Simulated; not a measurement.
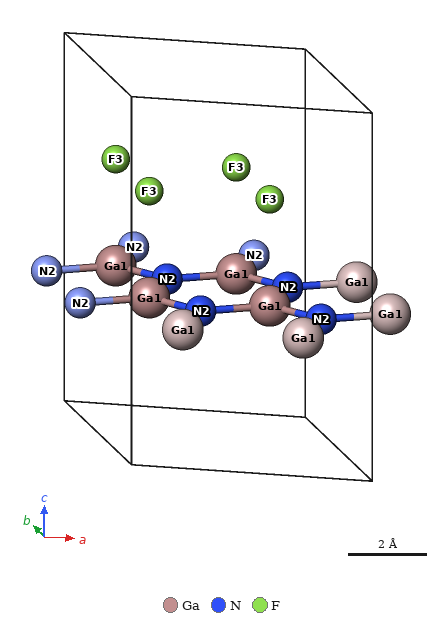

*The input geometry (ball-and-stick view of the 2 × 2 repeat of the cell, with the vacuum cut short, seen slightly off an axis; neighbours outside the cell are drawn fainter; atoms are numbered from 1 in the order of the input). An atom can appear more than once, as a periodic image.*

Single-point calculation of GaNF (part 1 of 3)

GaNF (slab, 3 atoms in the cell), computed with DFT PBE+D3(BJ), scalar-relativistic, plane waves, PAW, PAW set soft_1, spin-polarised.

Figures and captions count atoms from 1; the log counts them from 0 in places.

Output:
```
Engine: dft, aarch64-unknown-linux-gnu
Pseudopotentials: kind: paw
Pseudopotential: Ga, paw, valence charge 13, recommended cutoff 420 eV (normal), [file]
Pseudopotential: N, paw, valence charge 5, recommended cutoff 420 eV (normal), [file]
Pseudopotential: F, paw, valence charge 7, recommended cutoff 420 eV (normal), [file]
Functional definition: PBE
  parameter kappa = 0.804
  parameter beta = 0.06672455060314922
  exchange = pbe_x(kappa = kappa, mu = beta*pi^2/3)
  correlation = pbe_c(beta = beta)
Crystal: 3 atoms, lattice volume = 151.378 Å³
Basis set: ecut = 420 eV, 2985 PW (Γ), exchange–correlation on 48×48×240 points (8 copies of the dense FFT grid, shifted against one another)
Bands: 17, of which v1, the nominal top of the filled ones, is band 13 counted from 1 (12 counted from 0)
Symmetry: 6 space group operations
k-points: 12 of 81 (time reversal used)
Non-local potential: Ga, projectors of the file, l = 0: 2, l = 1: 2, l = 2: 3, l = 3: 1
Non-local potential: N, projectors of the file, l = 0: 2, l = 1: 2, l = 2: 1
Non-local potential: F, projectors of the file, l = 0: 2, l = 1: 2, l = 2: 1
PAW form: soft (Blöchl's): semilocal exchange-correlation on the pseudo side does not see the compensation charge
PAW one-centre angular grid: Ga, 590 points (default); XC on 64 Gauss nodes
PAW one-centre angular grid: N, 110 points (default); XC on 64 Gauss nodes
PAW one-centre angular grid: F, 110 points (default); XC on 64 Gauss nodes
Starting moments: Σ|m| = 1 μB on 1 of 3 sites
Initial wavefunctions: pseudopotential atomic-orbital guess
Functional: x = pbe(κ = 0.804, μ = 0.2195149727645171), c = pbe(β = 0.06672455060314922)
```

Cost: the PBE+D3(BJ) single point behind this (3 atoms in its input) took 20 s (wall time) on one thread of Arm Neoverse V1, with a peak memory of 0.37 GiB. Command: `dft run input.yaml --threads 1 --pin off --max-ram 3072MiB --backend cpu --events-out ev --progress --plain --runs-dir out`. The host was shared, so the time is rough. The program was a development build.
